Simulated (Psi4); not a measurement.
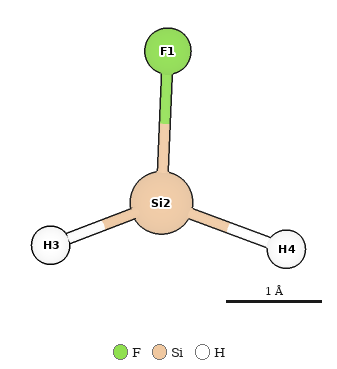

The structure as given in the input (ball-and-stick view, seen at an oblique angle; atoms are numbered from 1 in the order of the input). Bond lengths as drawn: F–Si 1.62 Å and H–Si 1.45 Å.

**Run report: SiH2F (charge +1), single-point calculation**

SiH2F, charge +1, computed with wB97X-D/cc-pVTZ-F12, RKS (Psi4 1.11).

The geometry is that of the parent species in another charge or spin state. The geometry comes from this level: GFN2-xTB.

## Output
```
Psi4 1.11 release

   => Loading Basis Set <=

    Name: CC-PVTZ-F12
    Role: ORBITAL
    Keyword: BASIS

   => WB97X-D: Empirical Dispersion <=

    Chai and Head-Gordon Dispersion Correction

        s6 =       1.000000

         ---------------------------------------------------------
                                   SCF
                              RKS Reference
                        1 Threads,   1525 MiB Core
         ---------------------------------------------------------

  ==> Geometry <==

    Molecular point group: c1
    Full point group: C1

    Geometry (in Angstrom), charge = 1, multiplicity = 1:

       Center              X                  Y                   Z               Mass
    ------------   -----------------  -----------------  -----------------  -----------------
         F            0.830113015681     0.555585019420    -0.133353503890    18.998403162730
         SI          -0.497626984319    -0.356874980580     0.045286496110    27.976926534650
         H           -1.595406984319     0.586565019420     0.030516496110     1.007825032230
         H           -0.238986984319    -1.153094980580     1.226176496110     1.007825032230

  Running in c1 symmetry.

  Rotational constants: A =      4.35364  B =      0.51877  C =      0.48208 [cm^-1]
  Rotational constants: A = 130518.98318  B =  15552.29054  C =  14452.38308 [MHz]
  Nuclear repulsion =   55.499457272815420

  Charge       = 1
  Multiplicity = 1
  Electrons    = 24
  Nalpha       = 12
  Nbeta        = 12

  ==> Algorithm <==

  SCF Algorithm Type is DF.
  DIIS enabled.
  MOM disabled.
  Fractional occupation disabled.
  Guess Type is SAD.
  Energy threshold   = 1.00e-06
  Density threshold  = 1.00e-06
  Integral threshold = 1.00e-12

  ==> Primary Basis <==

  Basis Set: CC-PVTZ-F12
    Blend: CC-PVTZ-F12
    Number of shells: 53
    Number of basis functions: 151
    Number of Cartesian functions: 172
    Spherical Harmonics?: true
    Max angular momentum: 3

  ==> DFT Potential <==

   => LibXC <=

    Version 7.1.2

   => Composite Functional: WB97X-D <=

    wB97X-D Hyb-GGA Exchange-Correlation Functional

    Deriv               =              1
    GGA                 =           TRUE
    Meta                =          FALSE

    Exchange Hybrid     =           TRUE
    MP2 Hybrid          =          FALSE

   => Exchange-Correlation Functionals <=

    1.0000   wB97X-D range-separated functional

   => Exact (HF) Exchange <=

    0.7780            HF,LR [omega = 0.2000]
    0.2220               HF

   => LibXC Density Thresholds  <==

    XC_HYB_GGA_XC_WB97X_D:  1.00E-14

   => Molecular Quadrature <=

    Radial Scheme          =       TREUTLER
    Pruning Scheme         =           NONE
    Nuclear Scheme         =       TREUTLER

    Blocking Scheme        =         OCTREE
    BS radius alpha        =              1
    Pruning alpha          =              1
    Radial Points          =             99
    Spherical Points       =            590
    Total Points           =         227990
    Total Blocks           =           1711
    Max Points             =            256
    Max Functions          =            151
    Weights Tolerance      =       1.00E-15

   => Loading Basis Set <=

    Name: (CC-PVTZ-F12 AUX)
    Role: JKFIT
    Keyword: DF_BASIS_SCF

  ==> Integral Setup <==

  DFHelper Memory: AOs need 0.187 GiB; user supplied 0.310 GiB.
  SCF_SUBTYPE=INCORE selected. In-core MEM_DF algorithm will be used.
  Using in-core AOs.

  ==> MemDFJK: Density-Fitted J/K Matrices <==

    J tasked:                   Yes
    K tasked:                   Yes
    wK tasked:                  Yes
    Omega:                2.000E-01
    Memory [MiB]:               317
    Algorithm:                 Core
    Schwarz Cutoff:           1E-12
    Mask sparsity (%):       0.3947
    Fitting Condition:        1E-10

   => Auxiliary Basis Set <=

  Basis Set: (CC-PVTZ-F12 AUX)
    Blend: CC-PVQZ-JKFIT
    Number of shells: 94
    Number of basis functions: 356
    Number of Cartesian functions: 465
    Spherical Harmonics?: true
    Max angular momentum: 5

  Cached 100.0% of DFT collocation blocks in 0.807 [GiB].

  Minimum eigenvalue in the overlap matrix is 1.8237003285E-04.
  Reciprocal condition number of the overlap matrix is 2.5369842726E-05.
    Using symmetric orthogonalization.

  ==> Pre-Iterations <==

  SCF Guess: Superposition of Atomic Densities via on-the-fly atomic UHF (no occupation information).

   -------------------------
    Irrep   Nso     Nmo
   -------------------------
     A        151     151
   -------------------------
    Total     151     151
   -------------------------

  ==> Iterations <==

                           Total Energy        Delta E     RMS |[F,P]|

   @DF-RKS iter SAD:  -389.99262076861550   -3.89993e+02   0.00000e+00
   @DF-RKS iter   1:  -390.16944095619283   -1.76820e-01   2.91784e-03 DIIS/ADIIS
   @DF-RKS iter   2:  -390.14087057078217    2.85704e-02   3.82965e-03 DIIS/ADIIS
   @DF-RKS iter   3:  -390.23562488632933   -9.47543e-02   4.16796e-04 DIIS/ADIIS
   @DF-RKS iter   4:  -390.23667768932449   -1.05280e-03   5.14743e-05 DIIS
   @DF-RKS iter   5:  -390.23676510753666   -8.74182e-05   1.23111e-05 DIIS
   @DF-RKS iter   6:  -390.23676919306740   -4.08553e-06   2.88980e-06 DIIS
   @DF-RKS iter   7:  -390.23676954213238   -3.49065e-07   7.88259e-07 DIIS
  Energy and wave function converged.

  ==> Post-Iterations <==

   Electrons on quadrature grid:
      Ntotal   =   23.9999999025 ; deviation = -9.750e-08

    Orbital Energies [Eh]
    ---------------------

    Doubly Occupied:

       1A    -66.649888     2A    -25.069158     3A     -5.773005
       4A     -4.122967     5A     -4.115622     6A     -4.111600
       7A     -1.549441     8A     -0.928443     9A     -0.806722
      10A     -0.803729    11A     -0.784596    12A     -0.717227

    Virtual:

      13A     -0.352263    14A     -0.194685    15A     -0.123723
      16A     -0.112508    17A     -0.098105    18A     -0.075621
      19A     -0.073867    20A     -0.056246    21A     -0.000981
      22A      0.012651    23A      0.034935    24A      0.053047
      25A      0.063158    26A      0.066932    27A      0.087756
      28A      0.096064    29A      0.107882    30A      0.109434
      31A      0.124779    32A      0.136127    33A      0.239063
      34A      0.256410    35A      0.290136    36A      0.319004
      37A      0.356424    38A      0.366274    39A      0.463146
      40A      0.476084    41A      0.503772    42A      0.521968
      43A      0.575473    44A      0.593830    45A      0.595651
      46A      0.631438    47A      0.631738    48A      0.641318
      49A      0.652019    50A      0.658879    51A      0.685893
      52A      0.688315    53A      0.713846    54A      0.714917
      55A      0.731119    56A      0.746116    57A      0.806644
      58A      0.868316    59A      0.907058    60A      1.012438
      61A      1.113883    62A      1.116036    63A      1.230136
      64A      1.281127    65A      1.305649    66A      1.338778
      67A      1.405726    68A      1.424373    69A      1.465984
      70A      1.506767    71A      1.509621    72A      1.522567
      73A      1.564589    74A      1.610582    75A      1.611964
      76A      1.694347    77A      1.698519    78A      1.778389
      79A      1.793765    80A      1.912914    81A      1.929725
      82A      1.989180    83A      2.030731    84A      2.089251
      85A      2.120455    86A      2.153374    87A      2.185764
      88A      2.191117    89A      2.306543    90A      2.341105
      91A      2.455258    92A      2.497436    93A      2.632479
      94A      2.634781    95A      2.725185    96A      2.760006
      97A      2.924132    98A      2.992523    99A      3.033816
     100A      3.038834   101A      3.067035   102A      3.197070
     103A      3.219824   104A      3.476564   105A      3.620868
     106A      3.633194   107A      3.731161   108A      3.978406
     109A      3.979939   110A      4.103689   111A      4.290713
     112A      4.398389   113A      4.441100   114A      4.515474
     115A      4.873678   116A      4.875380   117A      4.939884
     118A      4.977888   119A      5.229611   120A      5.615035
     121A      5.661619   122A      7.402358   123A      7.549438
     124A      8.944619   125A      8.967399   126A      8.998268
     127A      9.172437   128A      9.272315   129A     10.278175
     130A     10.540366   131A     10.547492   132A     10.626413
     133A     10.636706   134A     10.789638   135A     10.814757
     136A     10.879504   137A     10.987663   138A     11.048473
     139A     12.301854   140A     12.783906   141A     12.786978
     142A     12.971502   143A     13.064129   144A     13.127758
     145A     17.457741   146A     17.655258   147A     17.662982
     148A     45.315693   149A     45.342988   150A     46.022171
     151A     52.396941

    Final Occupation by Irrep:
              A
    DOCC [    12 ]
    NA   [    12 ]
    NB   [    12 ]

  @DF-RKS Final Energy:  -390.23676954213238

   => Energetics <=

    Nuclear Repulsion Energy =             55.4994572728154196
    One-Electron Energy =                -644.8734014875552703
    Two-Electron Energy =                 222.0534342870604405
    DFT Exchange-Correlation Energy =     -22.9157862526892764
    Empirical Dispersion Energy =          -0.0004733617638088
    VV10 Nonlocal Energy =                  0.0000000000000000
    Total Energy =                       -390.2367695421324356

Computation Completed

Properties will be evaluated at   0.000000,   0.000000,   0.000000 [a0]

Properties computed using the SCF density matrix

 Multipole Moments:

 ------------------------------------------------------------------------------------
     Multipole            Electronic (a.u.)      Nuclear  (a.u.)        Total (a.u.)
 ------------------------------------------------------------------------------------

 L = 1.  Multiply by 2.5417464519 to convert [e a0] to [Debye]
 Dipole X            :          1.0510367           -2.5136279           -1.4625912
 Dipole Y            :         -0.1090704           -1.0629984           -1.1720688
 Dipole Z            :         -1.3510072            1.3048982           -0.0461089
 Magnitude           :                                                    1.8748452

 ------------------------------------------------------------------------------------

	total time  =          7 seconds =       0.12 minutes

    Psi4 run time: 0:00:06.96
```

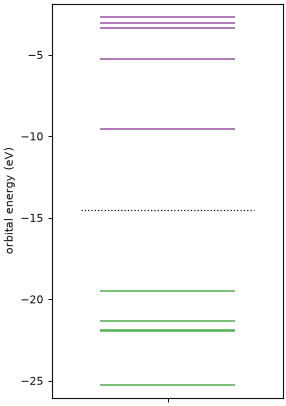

Orbital energies near the frontier; the dotted line parts filled from empty levels, and levels within 0.02 eV of each other stand side by side. Highest filled −19.52 eV, lowest empty −9.59 eV, 9.93 eV apart.

The run was set up as follows.

## Input file (calc.in)
```
memory 1600 MB

molecule molecule1 {
  1 1
  F      1.205590     0.647540    -0.425510
  Si    -0.122150    -0.264920    -0.246870
  H     -1.219930     0.678520    -0.261640
  H      0.136490    -1.061140     0.934020
  units angstrom
  symmetry c1
}

set {
  basis                cc-pVTZ-F12
  puream               true
  scf_type             df
  dft_radial_points    99
  dft_spherical_points 590
}

energy("wb97x-d")
```

Launched with:
```bash
psi4 -n 1 calc.in calc.out
```

## Key numbers

```csv
quantity,value
outcome,converged
total energy,−390.236770 hartree
dispersion energy,−0.000473 hartree
basis functions,151
HOMO,−19.52 eV
LUMO,−9.59 eV
hardware,"1 thread of Intel Xeon (Granite Rapids), 16 GiB of memory available, shared host"
wall time,8.1 s
peak memory,1.3 GiB
```
